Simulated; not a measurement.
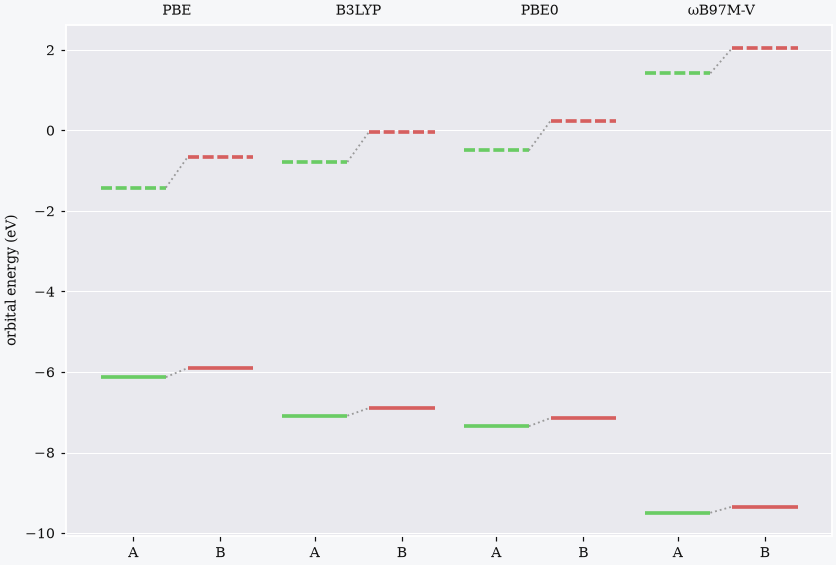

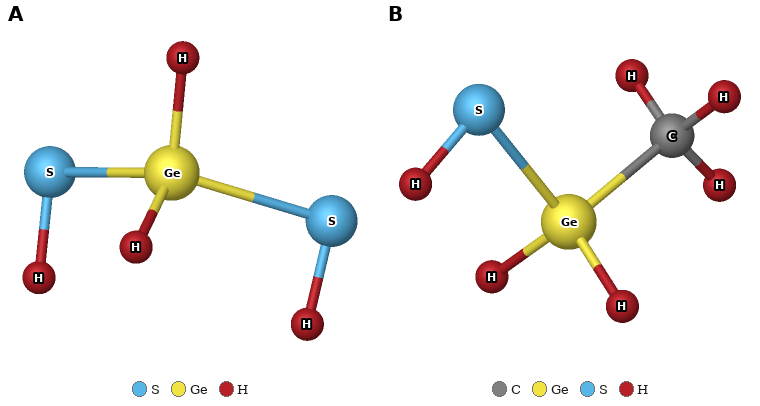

One change: A, GeH₄S₂ (SMILES [SH][GeH2][SH]), becomes B, CH₆GeS (SMILES [CH3][GeH2][SH]). SH on Ge is replaced by CH₃. HOMO (solid) and LUMO (dashed) computed in def2-TZVPP at PBE0-D4/def2-TZVP geometries, both minima by their frequencies, gas phase. Empty levels above zero depend strongly on the basis.

### What does the change do to HOMO and LUMO?

PBE: the HOMO rises by 0.23 eV, the LUMO rises by 0.76 eV, and the separation goes from 4.71 to 5.24 eV. B3LYP: the HOMO rises by 0.19 eV, the LUMO rises by 0.75 eV, and the separation goes from 6.30 to 6.86 eV. PBE0: the HOMO rises by 0.20 eV, the LUMO rises by 0.74 eV, and the separation goes from 6.85 to 7.38 eV. ωB97M-V: the HOMO rises by 0.15 eV, the LUMO rises by 0.62 eV, and the separation goes from 10.92 to 11.39 eV.

### Do the functionals agree on the effect?

They agree on the direction for both levels; the HOMO shift lies between 0.15 and 0.23 eV and the LUMO shift between 0.62 and 0.76 eV, while the separations themselves differ by up to 6.2 eV between functionals.
